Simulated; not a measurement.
## Electronic structure of C2H7OSi (SMILES C[SiH2][CH]O) (doublet) in real space

```xyz
11

C    -1.7289   -0.2329    0.0846
Si   -0.0649    0.4623   -0.3966
C     1.2791   -0.7489    0.0826
O     2.5341   -0.2633   -0.3026
H    -1.7561   -0.4012    1.1808
H    -2.5250    0.4855   -0.1993
H    -1.8938   -1.1953   -0.4420
H    -0.0291    0.6855   -1.8494
H     0.1529    1.7373    0.3025
H     1.2471   -0.9568    1.1751
H     2.7846    0.4279    0.3645
```

Not at a stationary point (largest force 1.9 eV/Å).

Theory: SCF B3LYP, Gaussian basis.

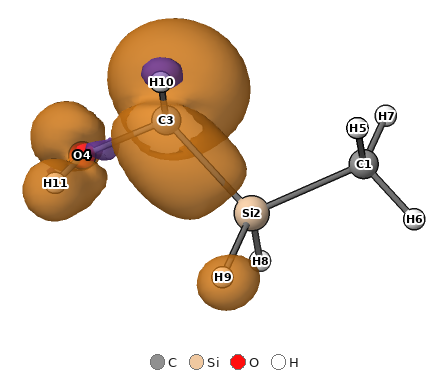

Figure 1. Isosurfaces of the spin density (α minus β) at +0.02 (orange) and −0.02 e/Å³ (purple), seen at a tilt.

Q: Describe the spin distribution.

A: The unpaired spin (1 electron) lies mostly on C3 (about 0.7), O4 (about 0.1) and Si2 (about 0.1), in electrons by Hirshfeld's partition.

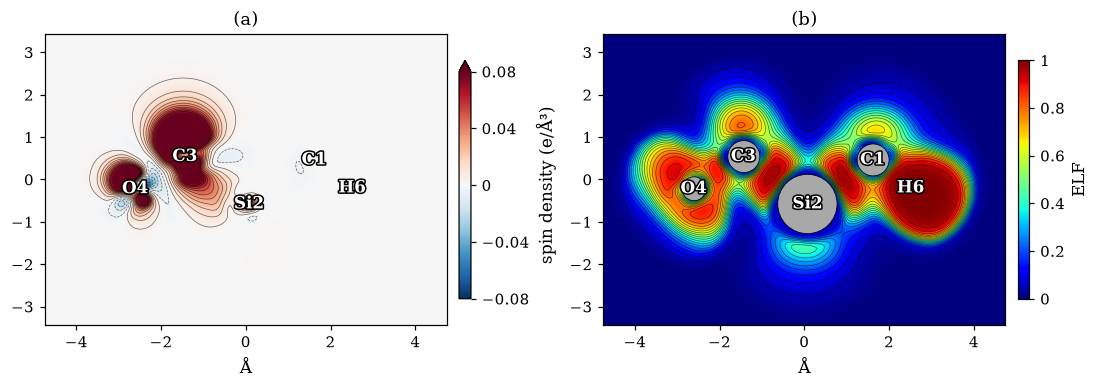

Figure 2. (a) spin density (α minus β); (b) electron localisation function on the plane of atoms Si2, C1 and H6. Grey discs cover the atomic cores in the ELF map.

Q: Interpret the plot.

A:
- The section cuts through C, Si, O and H sites.
- C–O (1.40 Å): the ELF peaks at about 0.90 between the atoms; a shared but strongly polarised pair.
- C–Si (1.87 Å): the ELF peaks at about 0.95 between the atoms; a covalent bond.
- C–H (1.11 Å): the ELF climbs to about 1 towards the hydrogen, as it does in any bond to H; an ordinary covalent bond to hydrogen.
- The ELF also peaks beside O4, away from the bonds: non-bonding electrons, paired or unpaired.

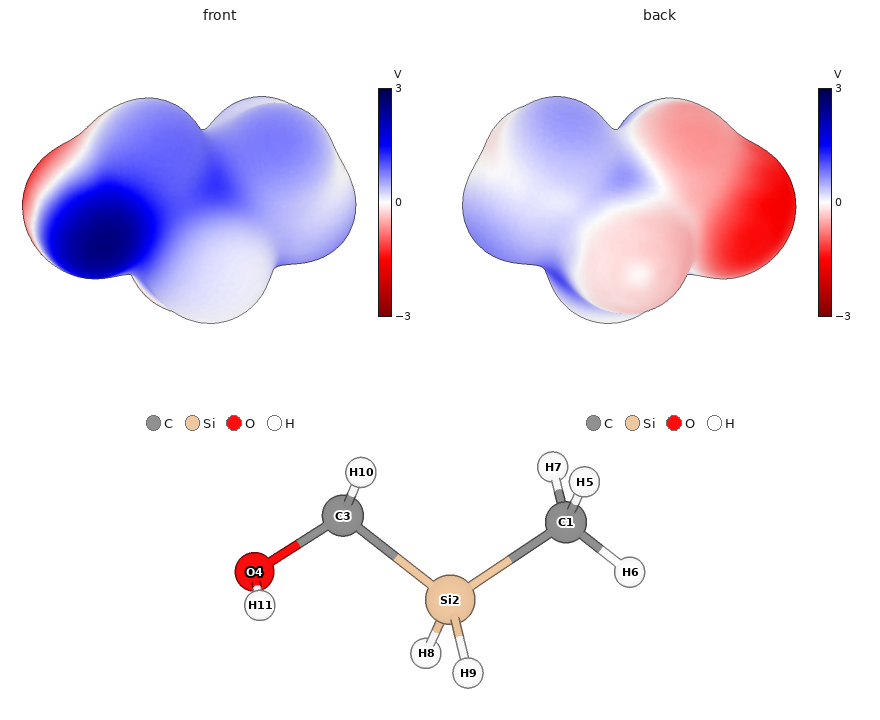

Figure 3. The molecular electrostatic potential painted on the density surface at 0.002 e/bohr³, seen from the front and from behind; the colour scale runs from red (negative) to blue (positive). The bare structure is drawn below in the same view.

Q: Which sites attract a positive test charge, and which a negative one?

A: A positive charge is drawn to the negative regions and a negative charge to the positive ones. The most negative region (about −1.5 V, or −35 kcal/mol for a unit charge) lies over O4, the most positive (about +2.6 V, or +60 kcal/mol for a unit charge) over H11. O4 is a likely acceptor of a hydrogen bond.

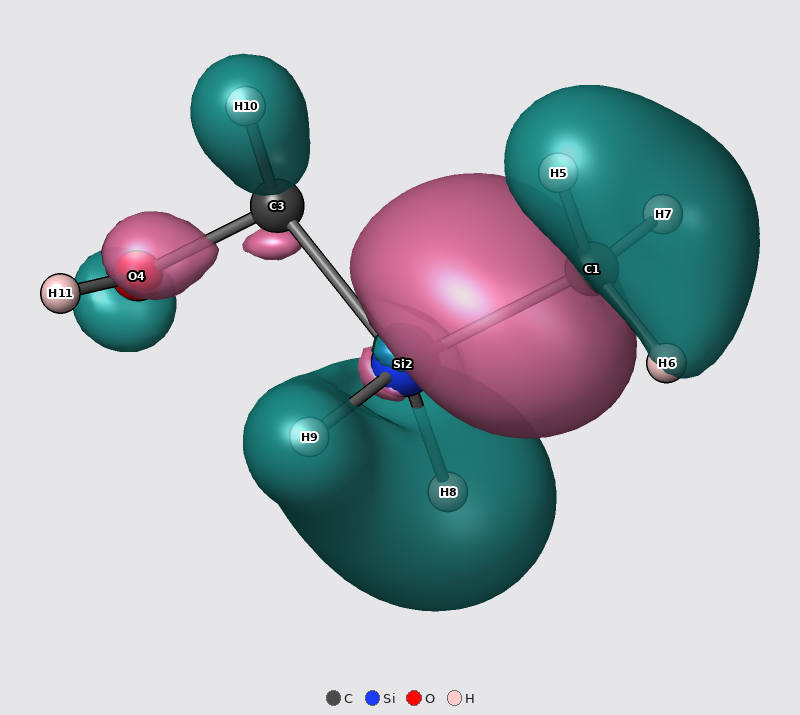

Figure 4. The HOMO−1 (β) at ±0.1 Å⁻³ᐟ² (teal and pink are the two phases), seen at a tilt.

Q: What is the character of this orbital?

A: Its weight (Hirshfeld) is mainly on C1 (about 35 %), Si2 (about 30 %) and H8 (about 15 %). Its energy is −8.75 eV.

The run behind this (11 atoms in its input) took 6.7 s of wall time on one thread of Arm Neoverse V1. The host was shared, and the program was a development build.
